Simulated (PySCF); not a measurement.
## Run report: Ru²⁺, atomic calculation

- system: Ru²⁺, configuration 1s2 2s2 2p6 3s2 3p6 3d10 4s2 4p6 4d5 5s1, multiplicity 7.
- method: unrestricted PBE0, aug-cc-pVDZ-PP with ECP28, scalar-relativistic core potential (PySCF)

Key numbers:

```tsv
quantity	value
outcome	converged
total energy (valence electrons, under a core potential)	−93.473000 hartree
⟨S²⟩	12.000
SCF iterations	5
hardware	1 CPU thread, shared host
CPU time	0.98 s (integrals apart)
```

Notes:

This is not the ground configuration of the species.

The input:
```python
from pyscf import gto, scf, dft, mp, cc
mol = gto.M(atom="Ru 0 0 0", charge=2, spin=6, symmetry="D2h",
            basis="aug-cc-pVDZ-PP",
            ecp="aug-cc-pVDZ-PP")
mf = dft.UKS(mol, xc="PBE0")
mf.irrep_nelec = {'Ag': (4, 1), 'B1g': (1, 0), 'B2g': (1, 0), 'B3g': (1, 0), 'B1u': (1, 1), 'B2u': (1, 1), 'B3u': (1, 1)}
mf.kernel()
```

The script is an equivalent of what the driver set up; the driver started from orbitals of its own, so the log can be shorter than this script's would be, and it computed the properties (radii, ⟨L²⟩, response) afterwards. It held the occupations shell by shell, which the script's counts by irreducible representation don't always enforce.

Log (extracts):
```
damping factor = 0
level_shift factor = 0
DIIS = <class 'pyscf.scf.diis.CDIIS'>
diis_start_cycle = 1
diis_space = 10
diis_damp = 0
SCF conv_tol = 1e-09
SCF conv_tol_grad = None
number electrons alpha = 10  beta = 4
XC functionals = PBE0
    C. Adamo and V. Barone.,  J. Chem. Phys. 110, 6158 (1999)
    M. Ernzerhof and G. E. Scuseria.,  J. Chem. Phys. 110, 5029 (1999)
cycle= 1 E= -93.4729748933173  delta_E= -0.00227  |g|= 0.00617  |ddm|= 0.154
cycle= 2 E= -93.4729992097815  delta_E= -2.43e-05  |g|= 0.00158  |ddm|= 0.0236
cycle= 3 E= -93.4730002358077  delta_E= -1.03e-06  |g|= 0.000612  |ddm|= 0.00329
cycle= 4 E= -93.4730003642956  delta_E= -1.28e-07  |g|= 1.09e-05  |ddm|= 0.00151
cycle= 5 E= -93.4730003643451  delta_E= -4.96e-11  |g|= 4.01e-07  |ddm|= 3.87e-05
converged SCF energy = -93.4730003643451  <S^2> = 12.000093  2S+1 = 7.0000267
```

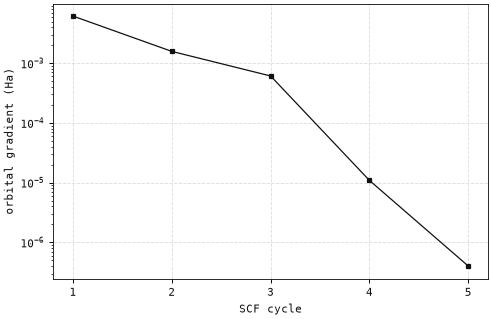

Figure 1. Convergence: orbital gradient against the SCF cycle. The residual falls at every step. It goes from 0.0062 to 4.0×10⁻⁷ in 5 steps.

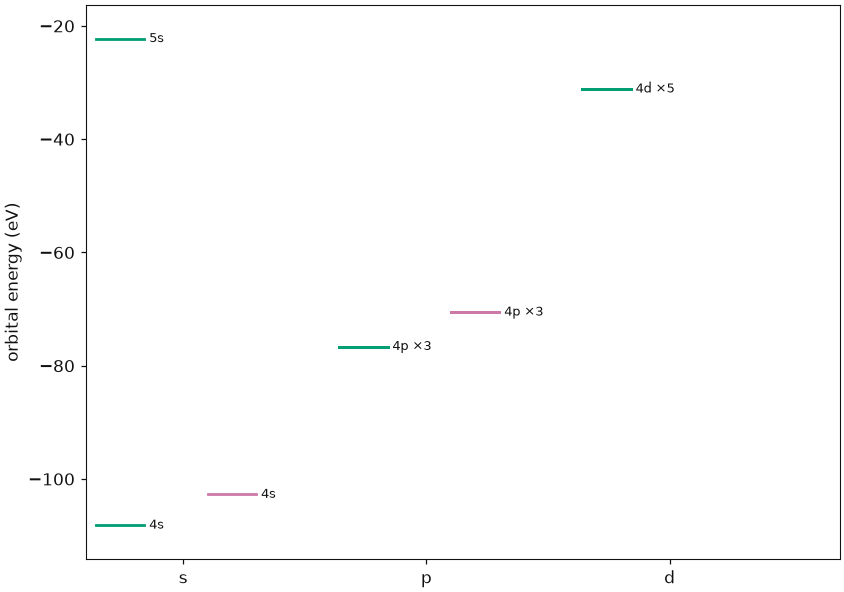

Figure 2. Orbital energies of the mean field, from the top down to −108.2 eV, by angular momentum, α spin at the left of each column and β at the right; ×n counts the orbitals under one label. Empty levels that the record names by l alone aren't drawn. The highest filled orbital is 5s α at −22.3 eV, the lowest empty one d β at −22.7 eV.
